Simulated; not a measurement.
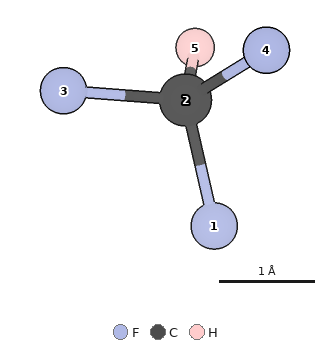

*The structure as given in the input (ball-and-stick view, seen at a tilt; atoms are numbered from 1 in the order of the input).*

# Frequency calculation of CHF3

- system: CHF3, SMILES FC(F)F
- method: HF/STO-3G, RHF

The geometry was optimised with HF/STO-3G. Figures and captions count atoms from 1; the log counts them from 0 in places.

Input file
```yaml
crystal:
  periodic: [false, false, false]
  atoms:
    - symbol: F
      position_ang: [-0.688281, -0.337413, 1.112465]
    - symbol: C
      position_ang: [0.020017, 0.057865, 0.006996]
    - symbol: F
      position_ang: [1.080187, -0.795061, -0.162006]
    - symbol: F
      position_ang: [-0.795372, -0.033814, -1.091518]
    - symbol: H
      position_ang: [0.383450, 1.108433, 0.134053]
basis:
  gaussian: {orbitals: STO-3G}
hamiltonian: {xc: hf}
phonons: {temperatures: {t_min: 298.15, t_max: 298.15, t_step: 1}}
```

Launch command:
```bash
dft run in.yaml --threads 1 --pin off --max-ram 3480MiB --events-out events.jsonl --progress --plain --runs-dir runs
```

What the program printed
```
Functional definition: HF
  name "HF"
  exchange = exact_x
  correlation = 0
322 factors; integrals over basis functions are off by at most 5.1e-6 eV
mean field evaluation 1: about -9031.6183 eV, gradient 3.8e1 eV
mean field evaluation 2: about -9031.7464 eV, gradient 3.8e1 eV
mean field evaluation 4: about -9036.8771 eV, gradient 2.2e0 eV
mean field evaluation 8: about -9036.9030 eV, gradient 2.3e-4 eV
mean field -9036.90300450 eV, -332.1000599824 hartree, gradient 5.1e-6 eV, S^2 0.000000; 0 other end points of the search recorded, 0 dependent functions left out
the calculation of the forces begins
reference -9036.90300450 eV, -332.1000599824 hartree; 17, 17 occupied and 4, 4 virtual orbitals, 322 factors
these checks for a lower state are left out or cut short: stability, starts, cluster_reference, orbital_swaps, neighbouring_geometries, increment
322 factors; integrals over basis functions are off by at most 5.1e-6 eV
mean field evaluation 16: about -9036.9028 eV, gradient 2.6e-4 eV
mean field -9036.90284557 eV, -332.1000541420 hartree, gradient 1.6e-6 eV, S^2 0.000000; 0 other end points of the search recorded, 0 dependent functions left out
[... from here on the field's lines of each further geometry are left out, up to the last ...]
the calculation of the forces begins
reference -9036.90292706 eV, -332.1000571368 hartree; 17, 17 occupied and 4, 4 virtual orbitals, 322 factors
these checks for a lower state are left out or cut short: stability, starts, cluster_reference, orbital_swaps, neighbouring_geometries, increment
322 factors; integrals over basis functions are off by at most 5.1e-6 eV
mean field -9036.90292666 eV, -332.1000571219 hartree, gradient 1.6e-6 eV, S^2 0.000000; 0 other end points of the search recorded, 0 dependent functions left out
the calculation of the forces begins
reference -9036.90292666 eV, -332.1000571219 hartree; 17, 17 occupied and 4, 4 virtual orbitals, 322 factors
Total energy: -9036.90300450 eV, -332.1000599824 hartree
Atom 0 at    -0.688281    -0.337413     1.112465 Å, force    -0.000069    -0.000036     0.000109 eV/Å
Atom 1 at     0.020017     0.057865     0.006996 Å, force     0.000043    -0.000020    -0.000104 eV/Å
Atom 2 at     1.080187    -0.795061    -0.162006 Å, force    -0.000031     0.000024    -0.000018 eV/Å
Atom 3 at    -0.795372    -0.033814    -1.091518 Å, force     0.000040    -0.000004     0.000017 eV/Å
Atom 4 at     0.383450     1.108433     0.134053 Å, force     0.000017     0.000035    -0.000005 eV/Å
Dipole moment:     0.076231     0.220359     0.026651 e Å
Vibrations: 487.98 487.98 684.91 1226.70 1373.14 1373.15 1628.83 1628.86 3492.27 cm⁻¹, zero-point energy 0.767699 eV
```

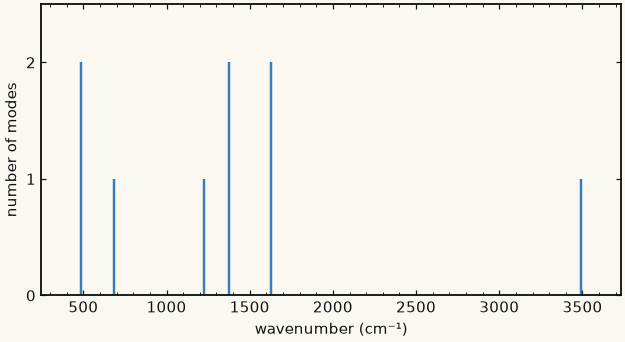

*Harmonic vibrational wavenumbers from the force constants; neighbouring modes closer than 14 cm⁻¹ are counted in one stick.*

9 modes from 488 to 3492 cm⁻¹, none imaginary.

Summary

- outcome: converged
- total energy: −332.100060 hartree
- basis functions: 21
- largest force: 0.000 eV/Å
- zero-point energy: 0.028212 hartree
- dipole moment: 1.13 D
- wavenumbers, lowest and highest: 488 and 3492 cm⁻¹
- hardware: 1 thread of Arm Neoverse V1, 24 GiB of memory available, shared host
- wall time: 3.6 s
- peak memory: 0.082 GiB
